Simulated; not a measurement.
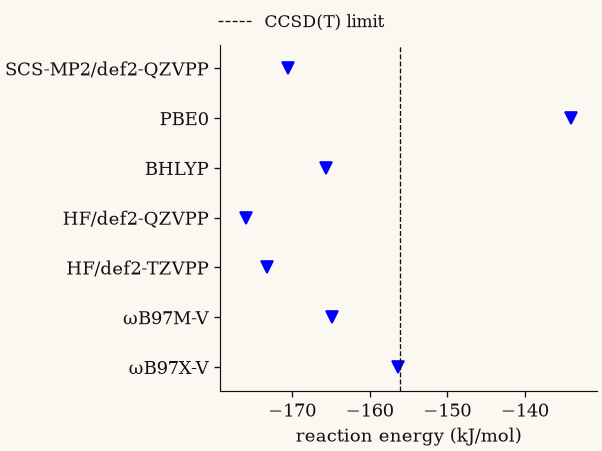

Electronic reaction energy of CH₇Al₂B (C[BH][AlH][AlH2]) + SiH₄SO (O[SiH2]S) → AlSiH₅SO ([AlH2][O][SiH2]S) + CH₆AlB (C[BH][AlH2]) (SMILES in brackets) at several levels (functionals in def2-TZVPP unless a basis is named), isolated molecules at PBE0-D4 triple-zeta geometries, minima by their frequencies, no zero-point or thermal terms. The line is frozen-core CCSD(T) at the basis limit (MP2 extrapolated from triple and quadruple zeta, plus CCSD(T) less MP2 in a smaller set). No dispersion term is added to PBE0 and BHLYP. The distance of SCS-MP2/def2-QZVPP to the limit includes basis error.

### Which level comes closest to the line (CCSD(T) limit), and which misses most?

Closest ωB97X-V (−156.4 kJ/mol), against −156.1 kJ/mol; farthest PBE0 (−134.0 kJ/mol).

### What range do the values span, the line included?

From −175.9 kJ/mol (HF/def2-QZVPP) to −134.0 kJ/mol (PBE0).

Known limits of this run: one conformer of each flexible molecule.
